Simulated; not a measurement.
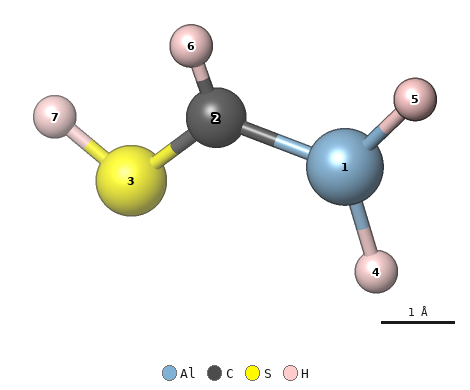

Figure 1. The structure as given in the input (ball-and-stick view, seen at a tilt; atoms are numbered from 1 in the order of the input). Sticks mark near contacts. Bond lengths as drawn: Al–C 1.93 Å, Al–H 1.60 Å, C–H 1.11 Å, C–S 1.73 Å and H–S 1.37 Å.

# Run report: CH4AlS, geometry relaxation

CH4AlS, multiplicity 2, SMILES [AlH2][CH]S, computed with UKS r2SCAN0-D4/def2-SVP.

Figures and captions count atoms from 1; the log counts them from 0 in places.

What the program printed:
```
The last accepted step is kept in [file] (removed where the run ends without a failure and the disk answers)
Engine: dft, aarch64-unknown-linux-gnu
Functional definition: r2SCAN0
  parameter a = 0.25
  parameter k0 = 0.174
  parameter k1 = 0.065
  parameter a1 = 4.9479
  exchange = (1 - a)*r2scan_x(k0 = k0, k1 = k1, a1 = a1) + a*exact_x
  correlation = r2scan_c
731 factors; integrals over basis functions are off by at most 3.2e-4 eV
mean field evaluation 1: about -18519.9670 eV, gradient 2.7e1 eV
mean field evaluation 2: about -18515.1722 eV, gradient 3.8e1 eV
mean field evaluation 4: about -18524.0137 eV, gradient 9.4e-1 eV
mean field evaluation 8: about -18524.0401 eV, gradient 4.5e-2 eV
mean field evaluation 16: about -18524.0401 eV, gradient 3.9e-5 eV
mean field -18524.04009177 eV, -680.7459173274 hartree, gradient 3.9e-5 eV, S^2 0.756730; 0 other end points of the search recorded, 0 dependent functions left out
the calculation of the forces begins
reference -18524.04010187 eV, -680.7459176984 hartree; 20, 19 occupied and 50, 51 virtual orbitals, 731 factors
relax step   1: F+E_penalty+E_count = -18524.07540293 eV  Δ(F+E_penalty+E_count) = +0.000e0 eV  max|allowed force component| = 4.079e-1 eV/Å  Δτ_max = 0.0000 Å  (29 SCF iters, accepted)
these checks for a lower state are left out or cut short: starts, cluster_reference, orbital_swaps, neighbouring_geometries, increment
731 factors; integrals over basis functions are off by at most 3.1e-4 eV
mean field -18524.05460107 eV, -680.7464505341 hartree, gradient 1.2e-5 eV, S^2 0.756635; 0 other end points of the search recorded, 0 dependent functions left out
the calculation of the forces begins
reference -18524.05461114 eV, -680.7464509040 hartree; 20, 19 occupied and 50, 51 virtual orbitals, 731 factors
relax step   2: F+E_penalty+E_count = -18524.08998323 eV  Δ(F+E_penalty+E_count) = -1.458e-2 eV  max|allowed force component| = 1.484e-1 eV/Å  Δτ_max = 0.0225 Å  (35 SCF iters, accepted)
these checks for a lower state are left out or cut short: starts, cluster_reference, orbital_swaps, neighbouring_geometries, increment
731 factors; integrals over basis functions are off by at most 3.0e-4 eV
mean field -18524.05587751 eV, -680.7464974426 hartree, gradient 9.4e-6 eV, S^2 0.756587; 0 other end points of the search recorded, 0 dependent functions left out
the calculation of the forces begins
reference -18524.05588757 eV, -680.7464978121 hartree; 20, 19 occupied and 50, 51 virtual orbitals, 731 factors
relax step   3: F+E_penalty+E_count = -18524.09128559 eV  Δ(F+E_penalty+E_count) = -1.302e-3 eV  max|allowed force component| = 2.997e-2 eV/Å  Δτ_max = 0.0095 Å  (28 SCF iters, accepted)
these checks for a lower state are left out or cut short: starts, cluster_reference, orbital_swaps, neighbouring_geometries, increment
731 factors; integrals over basis functions are off by at most 3.0e-4 eV
mean field evaluation 32: about -18524.0436 eV, gradient 2.4e-1 eV
mean field -18524.05589305 eV, -680.7464980136 hartree, gradient 1.3e-5 eV, S^2 0.756581; 0 other end points of the search recorded, 0 dependent functions left out
the calculation of the forces begins
reference -18524.05590311 eV, -680.7464983831 hartree; 20, 19 occupied and 50, 51 virtual orbitals, 731 factors
relax step   4: F+E_penalty+E_count = -18524.09130437 eV  Δ(F+E_penalty+E_count) = -1.878e-5 eV  max|allowed force component| = 1.246e-2 eV/Å  Δτ_max = 0.0058 Å  (27 SCF iters, accepted)
these checks for a lower state are left out or cut short: starts, cluster_reference, orbital_swaps, neighbouring_geometries, increment
731 factors; integrals over basis functions are off by at most 3.0e-4 eV
mean field -18524.05593228 eV, -680.7464994551 hartree, gradient 1.5e-5 eV, S^2 0.756582; 0 other end points of the search recorded, 0 dependent functions left out
the calculation of the forces begins
reference -18524.05594233 eV, -680.7464998246 hartree; 20, 19 occupied and 50, 51 virtual orbitals, 731 factors
relax step   5: F+E_penalty+E_count = -18524.09134524 eV  Δ(F+E_penalty+E_count) = -4.087e-5 eV  max|allowed force component| = 1.155e-3 eV/Å  Δτ_max = 0.0031 Å  (26 SCF iters, accepted)
```

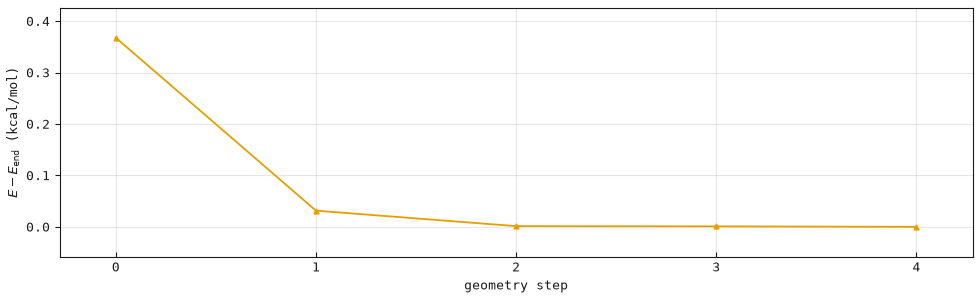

Figure 2. Progress of the relaxation, step by step (the first geometry is step 0 here and step 1 in the log).

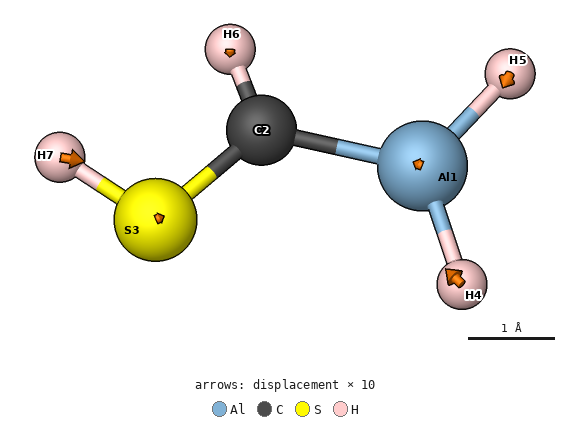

Figure 3. The starting structure with the displacements as orange arrows, magnified 10 times (ball-and-stick view, seen at a tilt). The two geometries are laid on each other by the best rigid fit. Over 4 geometry steps the energy falls by 0.37 kcal/mol. Largest force component: 0.41 eV/Å at the start, 0.0012 eV/Å at the end. The atom that moves furthest after the best rigid fit is H7 (0.031 Å). Largest moves by element: H 0.031 Å, Al 0.013 Å, S 0.012 Å, C 0.004 Å. Distances before and after: S3–H7 1.369 → 1.348 Å, Al1–H4 1.601 → 1.582 Å, Al1–C2 1.932 → 1.919 Å, C2–H6 1.105 → 1.093 Å. (Atoms are counted from 1 in the order of the input.)

```
731 factors; integrals over basis functions are off by at most 3.0e-4 eV
mean field -18524.05593228 eV, -680.7464994551 hartree, gradient 1.5e-5 eV, S^2 0.756582; 1 other end points of the search recorded, 0 dependent functions left out
the calculation of the forces begins
reference -18524.05594233 eV, -680.7464998246 hartree; 20, 19 occupied and 50, 51 virtual orbitals, 731 factors
Total energy: -18524.09135529 eV, -680.7478012269 hartree
Atom 0 at    -1.045992     0.535975    -0.805371 Å, force    -0.000195    -0.001155     0.000166 eV/Å
Atom 1 at     0.409217     0.071993     0.356622 Å, force    -0.000574    -0.000298    -0.000227 eV/Å
Atom 2 at     0.958225    -1.540939     0.582052 Å, force    -0.000077     0.000717    -0.000016 eV/Å
Atom 3 at    -1.792367    -0.606992    -1.605342 Å, force     0.000213     0.000148    -0.000099 eV/Å
Atom 4 at    -1.448877     2.061395    -0.920333 Å, force     0.000045     0.000301    -0.000056 eV/Å
Atom 5 at     0.958340     0.821069     0.932279 Å, force     0.000776     0.000809     0.000459 eV/Å
Atom 6 at     1.961453    -1.342492     1.460104 Å, force    -0.000188    -0.000520    -0.000227 eV/Å
Dipole moment:     0.294996     0.049480     0.256781 e Å
```

Trajectory as extended XYZ (Å, eV, eV/Å), 5 frames, from step=1 to step=5:
```
7
Properties=species:S:1:pos:R:3:forces:R:3 step=1 energy=-18524.07540
Al   -1.0566    0.5369   -0.8128    0.0110  -0.0190   0.0012
C     0.4080    0.0682    0.3563    0.1393   0.1542   0.1362
S     0.9634   -1.5501    0.5879    0.3074   0.2546   0.2967
H    -1.8113   -0.6173   -1.6259    0.1151   0.1972   0.1301
H    -1.4508    2.0835   -0.9170    0.0458  -0.2405   0.0043
H     0.9624    0.8304    0.9337   -0.2107  -0.3009  -0.2181
H     1.9849   -1.3517    1.4778   -0.4079  -0.0457  -0.3504
7
Properties=species:S:1:pos:R:3:forces:R:3 step=2 energy=-18524.08998
Al   -1.0488    0.5351   -0.8082    0.0396  -0.0077   0.0323
C     0.4101    0.0701    0.3557    0.0141  -0.0027   0.0186
S     0.9601   -1.5461    0.5850    0.1219   0.1353   0.1194
H    -1.8004   -0.6031   -1.6122    0.0138   0.0074   0.0124
H    -1.4490    2.0627   -0.9192    0.0046  -0.0152   0.0010
H     0.9584    0.8233    0.9327   -0.0457  -0.0806  -0.0541
H     1.9696   -1.3419    1.4662   -0.1484  -0.0365  -0.1295
7
Properties=species:S:1:pos:R:3:forces:R:3 step=3 energy=-18524.09129
Al   -1.0471    0.5355   -0.8057    0.0069  -0.0028   0.0095
C     0.4068    0.0710    0.3582    0.0110  -0.0300  -0.0121
S     0.9597   -1.5418    0.5832   -0.0232   0.0246  -0.0106
H    -1.7928   -0.6062   -1.6074   -0.0033  -0.0023  -0.0027
H    -1.4474    2.0616   -0.9183   -0.0030   0.0023  -0.0027
H     0.9586    0.8215    0.9290    0.0026   0.0049   0.0116
H     1.9621   -1.3415    1.4610    0.0089   0.0033   0.0070
7
Properties=species:S:1:pos:R:3:forces:R:3 step=4 energy=-18524.09130
Al   -1.0460    0.5356   -0.8057    0.0030   0.0015  -0.0036
C     0.4109    0.0718    0.3540   -0.0076  -0.0088   0.0125
S     0.9582   -1.5414    0.5836   -0.0068   0.0045  -0.0118
H    -1.7936   -0.6064   -1.6057   -0.0003  -0.0012  -0.0001
H    -1.4479    2.0613   -0.9195   -0.0014   0.0005  -0.0001
H     0.9565    0.8205    0.9334    0.0059   0.0034  -0.0044
H     1.9620   -1.3413    1.4599    0.0072   0.0001   0.0076
7
Properties=species:S:1:pos:R:3:forces:R:3 step=5 energy=-18524.09135
Al   -1.0460    0.5360   -0.8054   -0.0002  -0.0012   0.0002
C     0.4092    0.0720    0.3566   -0.0006  -0.0003  -0.0002
S     0.9582   -1.5409    0.5821   -0.0001   0.0007   0.0000
H    -1.7924   -0.6070   -1.6053    0.0002   0.0001  -0.0001
H    -1.4489    2.0614   -0.9203    0.0000   0.0003  -0.0001
H     0.9583    0.8211    0.9323    0.0008   0.0008   0.0005
H     1.9615   -1.3425    1.4601   -0.0002  -0.0005  -0.0002
```

This output came from the following input.

The input:
```yaml
crystal:
  periodic: [false, false, false]
  atoms:
    - { symbol: Al, position_ang: [-1.056611, 0.536948, -0.812835] }
    - { symbol: C, position_ang: [0.408036, 0.068244, 0.356289] }
    - { symbol: S, position_ang: [0.963418, -1.550086, 0.587907] }
    - { symbol: H, position_ang: [-1.811312, -0.617265, -1.625874] }
    - { symbol: H, position_ang: [-1.450811, 2.083469, -0.917005] }
    - { symbol: H, position_ang: [0.962428, 0.830392, 0.933725] }
    - { symbol: H, position_ang: [1.984852, -1.351692, 1.477804] }
magnetization:
  spin_polarized: true
  initial_magnetization: 1
basis:
  gaussian: { orbitals: def2-SVP }
hamiltonian:
  xc: { name: r2SCAN0 }
  dispersion: d4
output:
  forces: true
relax:
  f_tol: 0.003
  max_steps: 120
```

Launch command:
```bash
dft run input.yaml --threads 1 --pin off --max-ram 2560MiB --backend cpu --events-out ev --progress --plain --runs-dir out
```

Summary:

```json
{"quantity": "outcome", "value": "converged"}
{"quantity": "total energy", "value": "−18524.0914 eV"}
{"quantity": "mean-field energy", "value": "−18524.0559 eV"}
{"quantity": "⟨S²⟩", "value": "0.757"}
{"quantity": "largest force (length of the vector) at the end", "value": "0.001 eV/Å"}
{"quantity": "hardware", "value": "1 thread of Arm Neoverse N1, 54 GiB of memory available, shared host"}
{"quantity": "wall time", "value": "64 s"}
{"quantity": "peak memory", "value": "0.22 GiB"}
```
